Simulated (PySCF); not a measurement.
Run report: C3H8B (charge −1), NMR shielding calculation

System: C3H8B, charge −1.
Method: GIAO B97-D/pcSseg-1 NMR shielding, non-relativistic, gas phase (PySCF 2.14.0).

The run did not end well. The geometry comes from this level: GFN2-xTB.

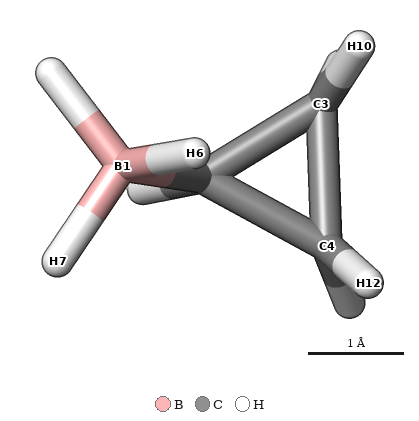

*The structure as given in the input (stick view, seen at a tilt; atoms are numbered from 1 in the order of the input).*

The input
```
{"job": {"kind": "nmr", "xc": "B97-D", "basis": "pcSseg-1", "pop": false, "scf": {"diis": false, "max_cycle": 85}}, "charge": -1, "multiplicity": 1}
B      1.563793     0.175873     0.111817
C      0.089484    -0.209979    -0.477744
C     -1.019399    -0.727305     0.391504
C     -1.127447     0.633047    -0.230272
H      2.250850    -0.838665     0.183852
H      1.466879     0.679825     1.222778
H      2.110774     0.968660    -0.648514
H      0.099553    -0.663834    -1.472681
H     -1.688631    -1.506676     0.029762
H     -0.846907    -0.782257     1.458866
H     -1.870019     0.776709    -1.013960
H     -1.027733     1.493915     0.418565
```

The first line tells a small driver script what to run in PySCF; the rest is the geometry in Å.

Hardware: 1 CPU thread, shared host.

Launched with:
```bash
OMP_NUM_THREADS=1 python <driver script> task.json out
```

Output
```
final grid: 87808 points
cycle   1  E = -143.6754730344  dE =  1.939e-01  |g| = 6.535e-01  |ddm| = 2.902e+00
cycle   2  E = -143.4424743476  dE =  2.330e-01  |g| = 1.102e+00  |ddm| = 3.009e+00
cycle   3  E = -142.9435942410  dE =  4.989e-01  |g| = 1.785e+00  |ddm| = 3.523e+00
cycle   4  E = -138.4732288449  dE =  4.470e+00  |g| = 3.429e+00  |ddm| = 1.987e+01
cycle   5  E = -126.7807049249  dE =  1.169e+01  |g| = 7.815e+00  |ddm| = 2.041e+01
cycle   6  E = -114.0556231175  dE =  1.273e+01  |g| = 5.626e+00  |ddm| = 6.143e+01
cycle   7  E = -96.1774449337  dE =  1.788e+01  |g| = 1.012e+01  |ddm| = 6.207e+01
cycle   8  E = -71.6114839538  dE =  2.457e+01  |g| = 1.021e+01  |ddm| = 1.625e+01
cycle   9  E = -61.8282949318  dE =  9.783e+00  |g| = 1.331e+01  |ddm| = 1.889e+01
cycle  10  E = -66.5597999057  dE = -4.732e+00  |g| = 1.236e+01  |ddm| = 2.110e+01
[... 65 cycles left out ...]
cycle  76  E = -67.7558991897  dE = -2.036e+01  |g| = 1.235e+01  |ddm| = 2.010e+01
cycle  77  E = -47.3909628677  dE =  2.036e+01  |g| = 1.403e+01  |ddm| = 2.010e+01
cycle  78  E = -67.7558991897  dE = -2.036e+01  |g| = 1.235e+01  |ddm| = 2.010e+01
cycle  79  E = -47.3909628677  dE =  2.036e+01  |g| = 1.403e+01  |ddm| = 2.010e+01
cycle  80  E = -67.7558991897  dE = -2.036e+01  |g| = 1.235e+01  |ddm| = 2.010e+01
cycle  81  E = -47.3909628677  dE =  2.036e+01  |g| = 1.403e+01  |ddm| = 2.010e+01
cycle  82  E = -67.7558991897  dE = -2.036e+01  |g| = 1.235e+01  |ddm| = 2.010e+01
cycle  83  E = -47.3909628677  dE =  2.036e+01  |g| = 1.403e+01  |ddm| = 2.010e+01
cycle  84  E = -67.7558991897  dE = -2.036e+01  |g| = 1.235e+01  |ddm| = 2.010e+01
cycle  85  E = -47.3909628677  dE =  2.036e+01  |g| = 1.403e+01  |ddm| = 2.010e+01
SCF not converged, last energy = -47.3909628677
```

What the run reported

```tsv
quantity	value
outcome	not converged
total energy	−47.390963 hartree
HOMO	−32.63 eV
LUMO	−30.79 eV
wall time	96 s
peak memory	0.45 GiB
```

Diagnosis

Some settings of this run were drawn to be unusual or wrong. The run did not converge. At least one of its steps failed, so the values that rest on that step are not results.

Hardware: one thread of AMD EPYC 7571. The machine was shared with other jobs.
